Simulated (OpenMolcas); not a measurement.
# C2H2BCl (SMILES ClB1C=C1): levels of theory compared

We compute a comparison of 6 runs (HF/def2-SVP, HF/def2-TZVP, B3LYP/6-31G*, PBE0/def2-SVP, MP2/def2-SVPD, RI-MP2/ANO-XS-VDZP) of C2H2BCl. 

Program for the calculation: OpenMolcas 26.06.

3 further runs of the same task are left out: 3 set aside as unsound or not needed.

**1. The molecule**

C2H2BCl: 6 atoms, total charge 0, spin state singlet. As SMILES, `ClB1C=C1`. The coordinates come from a GFN2-xTB relaxation.

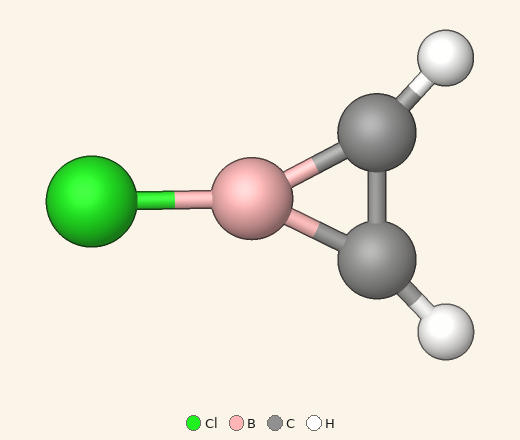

Viewed from a chosen angle; chlorine green, boron pink, carbon grey, hydrogen white.

**2. Energy and forces at HF/def2-SVP (run 1)**

File struct.xyz:

```xyz
6

Cl    -1.126480    -0.595050     2.193850
B     -0.375220    -0.197750     0.728810
C      0.397230     0.714240    -0.158430
C      0.029620    -0.488330    -0.673830
H      0.933090     1.579890    -0.489760
H      0.141760    -1.013000    -1.600630
```

File job.input:

```
&GATEWAY
BasLib = $CurrDir
Coord = struct.xyz
Basis = def2-SVP
Group = NoSym
&SEWARD
&SCF
Thresholds = 1e-10 1e-07 1e-07 1e-05
PrOrbitals = 1
&ALASKA
```

The basis set def2-SVP is read from a file made from the Basis Set Exchange's data (not shown).

Run with:

```console
$ export MOLCAS_MEM=1860
$ pymolcas job.input > job.log
```

Log:

```text
--- Start Module: gateway ---
[...]
--- Stop Module: gateway /rc=_RC_ALL_IS_WELL_ ---
[...]
      Basis functions           70
[...]
--- Start Module: scf ---
[...]
       Convergence after  13 Iterations
[...]
::    Total SCF energy                               -560.8507603801
[...]
      Total spin, S                                     0.0000000000
[...]
      Total electronic charge=   36.000000
      Total            charge=   -0.000000
[...]
      Dipole Moment (debye):
      Origin of the operator (angstrom)=   -0.5183   -0.2737    1.0091
                   X=  8.2035E-01               Y=  4.3293E-01               Z= -1.5961E+00           Total=  1.8461E+00
      Quadrupole Moment (debye*angstrom):
[...]
--- Stop Module: scf /rc=_RC_ALL_IS_WELL_ ---
[...]
--- Start Module: alaska ---
[...]
 *              Molecular gradients               *
 **************************************************
  Irreducible representation: a
 ------------------------------------------------------------------------------------------
                              X                       Y                       Z
 ------------------------------------------------------------------------------------------
  CL1               1.32887986509900E-02    7.02074636553895E-03   -2.58299191261404E-02
  B2               -2.50345679808106E-02   -1.32054581409754E-02    4.86369417052298E-02
  C3                1.49329355704628E-02    2.71529303843732E-02   -5.30485628115640E-03
  C4                6.93754617462239E-04   -1.87895248460777E-02   -2.49829696737844E-02
  H5               -3.71633727396903E-03   -6.69942100594589E-03    1.38738606118061E-03
  H6               -1.64583584072120E-04    4.52072724305630E-03    6.09341731463564E-03
 ------------------------------------------------------------------------------------------
--- Stop Module: alaska /rc=_RC_ALL_IS_WELL_ ---
[...]
```

It took 4.5 s on 1 thread of Arm Neoverse V1, shared host; peak memory 0.41 GiB.

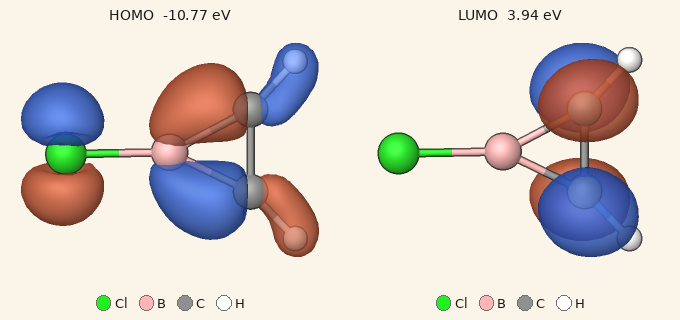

Frontier orbitals of this run, surfaces at ±0.2 Å^-3/2.

**3. Energy and forces at HF/def2-TZVP (run 2)**

File mol.inp:

```
&GATEWAY
  BasLib=$CurrDir
  Coord
  6
  angstrom
  Cl      -1.126480      -0.595050       2.193850
  B       -0.375220      -0.197750       0.728810
  C        0.397230       0.714240      -0.158430
  C        0.029620      -0.488330      -0.673830
  H        0.933090       1.579890      -0.489760
  H        0.141760      -1.013000      -1.600630
  Basis=def2-TZVP
  Group=NoSym

&SEWARD

&SCF
  Thresholds=1e-10 1e-07 1e-07 1e-05
  PrOrbitals=0

&ALASKA
```

The basis set def2-TZVP is read from a file made from the Basis Set Exchange's data (not shown).

Run with:

```console
$ export MOLCAS_MEM=1860
$ pymolcas mol.inp > mol.log
```

Log:

```text
--- Start Module: gateway ---
[...]
--- Stop Module: gateway /rc=_RC_ALL_IS_WELL_ ---
[...]
      Basis functions          142
[...]
--- Start Module: scf ---
[...]
       Convergence after  12 Iterations
[...]
::    Total SCF energy                               -561.1170842237
[...]
      Total spin, S                                     0.0000000000
[...]
      Total electronic charge=   36.000000
      Total            charge=   -0.000000
[...]
      Dipole Moment (debye):
      Origin of the operator (angstrom)=   -0.5183   -0.2737    1.0091
                   X=  8.6049E-01               Y=  4.5413E-01               Z= -1.6740E+00           Total=  1.9362E+00
      Quadrupole Moment (debye*angstrom):
[...]
--- Stop Module: scf /rc=_RC_ALL_IS_WELL_ ---
[...]
--- Start Module: alaska ---
[...]
 *              Molecular gradients               *
 **************************************************
  Irreducible representation: a
 ------------------------------------------------------------------------------------------
                              X                       Y                       Z
 ------------------------------------------------------------------------------------------
  CL1               1.08129345444361E-02    5.71063054795573E-03   -2.09995883673741E-02
  B2               -2.61499366872392E-02   -1.37900366081030E-02    5.07880397337870E-02
  C3                1.45898509641453E-02    2.76406864762340E-02   -3.82231651993847E-03
  C4               -1.41774834177488E-04   -1.99010245475151E-02   -2.41948187921217E-02
  H5                2.13637467066485E-04   -3.78651882828596E-04   -1.07516647339234E-03
  H6                6.75288545779751E-04    7.18396014344425E-04   -6.96149581023153E-04
 ------------------------------------------------------------------------------------------
--- Stop Module: alaska /rc=_RC_ALL_IS_WELL_ ---
[...]
```

Wall time 39 s (1 thread of Arm Neoverse V1, shared host); peak memory 1.1 GiB.

**4. Energy and gradient at B3LYP/6-31G(d) (Cartesian functions) (run 3)**

File coord.xyz:

```xyz
6

Cl    -1.126480    -0.595050     2.193850
B     -0.375220    -0.197750     0.728810
C      0.397230     0.714240    -0.158430
C      0.029620    -0.488330    -0.673830
H      0.933090     1.579890    -0.489760
H      0.141760    -1.013000    -1.600630
```

File mol.input:

```
&GATEWAY
  BasLib
  $CurrDir
  Coord
  coord.xyz
  Basis
  6-31Gs
  Group
  NoSym

&SEWARD
  GridInput
  Grid=UltraFine
  End of Grid

&SCF
  KSDFT
  B3LYP
  Thresholds
  1e-10 1e-07 1e-07 1e-05
  PrOrbitals
  1

&ALASKA
```

The basis set 6-31G* is read from a file made from the Basis Set Exchange's data (not shown).

Run with:

```console
$ export MOLCAS_MEM=1860
$ pymolcas mol.input > mol.log
```

Log:

```text
--- Start Module: gateway ---
[...]
--- Stop Module: gateway /rc=_RC_ALL_IS_WELL_ ---
[...]
      Basis functions           68
[...]
--- Start Module: scf ---
[...]
       Convergence after  13 Iterations
[...]
::    Total KS-DFT energy                            -562.4411443633
[...]
      Total spin, S                                     0.0000000000
[...]
      Total electronic charge=   36.000000
      Total            charge=   -0.000000
[...]
      Dipole Moment (debye):
      Origin of the operator (angstrom)=   -0.5183   -0.2737    1.0091
                   X=  8.7421E-01               Y=  4.6157E-01               Z= -1.7011E+00           Total=  1.9675E+00
      Quadrupole Moment (debye*angstrom):
[...]
--- Stop Module: scf /rc=_RC_ALL_IS_WELL_ ---
[...]
--- Start Module: alaska ---
[...]
 *              Molecular gradients               *
 **************************************************
  Irreducible representation: a
 ------------------------------------------------------------------------------------------
                              X                       Y                       Z
 ------------------------------------------------------------------------------------------
  CL1               1.15781047220320E-02    6.11751573788855E-03   -2.25057215542712E-02
  B2               -1.95506136569769E-02   -1.03121275583623E-02    3.79783563464546E-02
  C3                1.00475195975873E-02    1.42053669690725E-02   -8.47818995662397E-03
  C4                3.39181164009305E-03   -7.01084459614876E-03   -1.75510338685285E-02
  H5               -5.06252653588235E-03   -8.94696538001272E-03    2.13604347054808E-03
  H6               -4.04295766861462E-04    5.94705482752733E-03    8.42054556233229E-03
 ------------------------------------------------------------------------------------------
--- Stop Module: alaska /rc=_RC_ALL_IS_WELL_ ---
[...]
```

Run time: 18 s. Hardware: 1 thread of Arm Neoverse V1, shared host; peak memory 0.41 GiB.

Runs 4 to 5 aren't shown in full; the table further down has their settings and results.

**5. The energy at RI-MP2/ANO-XS-VDZP (DKH4, Cholesky decomposition) (run 6)**

File geom.xyz:

```xyz
6

Cl    -1.126480    -0.595050     2.193850
B     -0.375220    -0.197750     0.728810
C      0.397230     0.714240    -0.158430
C      0.029620    -0.488330    -0.673830
H      0.933090     1.579890    -0.489760
H      0.141760    -1.013000    -1.600630
```

File run.inp:

```
* C2H2BCl RI-MP2

&GATEWAY
  Coord
  geom.xyz
  Basis
  ANO-XS-VDZP
  Group
  NoSym

&SEWARD
  High
  Relativistic
  R04O02
  Expert

&SCF
  PrOrbitals
  1 2

&MBPT2
  Frozen
  8
```

Run with:

```console
$ export MOLCAS_MEM=1860
$ pymolcas run.inp > run.log
```

Log:

```text
--- Start Module: gateway ---
[...]
--- Stop Module: gateway /rc=_RC_ALL_IS_WELL_ ---
[...]
 ###    WARNING:  EXPERT option is ON!                                       ###
 ###############################################################################
               SEWARD will generate:
[...]
      Basis functions           70
[...]
--- Start Module: scf ---
[...]
       Convergence after  10 Iterations
[...]
::    Total SCF energy                               -562.4923320462
[...]
      Total spin, S                                     0.0000000000
[...]
      Total electronic charge=   36.000000
      Total            charge=   -0.000000
[...]
      Dipole Moment (debye):
      Origin of the operator (angstrom)=   -0.5183   -0.2737    1.0091
                   X=  8.4127E-01               Y=  4.4403E-01               Z= -1.6367E+00           Total=  1.8930E+00
      Quadrupole Moment (debye*angstrom):
[...]
--- Stop Module: scf /rc=_RC_ALL_IS_WELL_ ---
[...]
--- Start Module: mbpt2 ---
[...]
WARNING!
Default frozen orbitals as non valence orbitals is overwritten by user input.
Default values:   8
[...]
       Reference weight ( Cref**2 )         =        0.84918
::    Total MBPT2 energy                             -562.9527403019
[...]
--- Stop Module: mbpt2 /rc=_RC_ALL_IS_WELL_ ---
[...]
```

Run time: 4.8 s. Hardware: 1 thread of Arm Neoverse V1, shared host; peak memory 0.25 GiB.

**6. All runs side by side**

```tsv
run	level	Cartesian functions	integration grid	energy (Eh)	dipole moment (D) of the reference	HOMO energy (eV)	LUMO energy (eV)	wall time
1	HF/def2-SVP	no	–	-560.850760	1.85	-10.77	3.94	4.5 s
2	HF/def2-TZVP	no	–	-561.117084	1.94	-10.80	3.40	39 s
3	B3LYP/6-31G* (Cartesian functions)	yes	UltraFine	-562.441144	1.97	-7.26	-0.26	18 s
4	PBE0/def2-SVP	no	UltraFine	-561.946118	1.66	-7.57	-0.31	17 s
5	MP2/def2-SVPD	no	–	-561.340989	2.07	-10.87	1.80	11 s
6	RI-MP2/ANO-XS-VDZP (DKH4, Cholesky decomposition)	no	–	-562.952740	1.89	-10.69	4.03	4.8 s
```

**7. Results**

| quantity | value |
| --- | --- |
| run 6: total energy | -562.95274 Eh |
| run 6: dipole moment (mean-field density) | 1.89 D |
| run 6: HOMO energy (Hartree–Fock orbitals) | -10.69 eV |
| run 6: LUMO energy (Hartree–Fock orbitals) | 4.03 eV |
| run 6: HOMO–LUMO gap (Hartree–Fock orbitals) | 14.72 eV |
| run 6: correlation energy (8 core orbitals frozen) | -460.4 mEh |

**Reading.** Over runs 1, 2, 3, 4 the dipole moment (its size) runs from 1.66 D (PBE0/def2-SVP) to 1.97 D (B3LYP/6-31G*). The two ends differ in method and basis. Over runs 1, 2, 3, 4 the HOMO–LUMO gap runs from 7.00 eV (B3LYP/6-31G*) to 14.71 eV (HF/def2-SVP). Totals of different functionals can't be ranked against each other. Some runs of one species differ in core potentials or relativity; totals across that change don't compare. All runs together took 94 s, the longest 39 s.
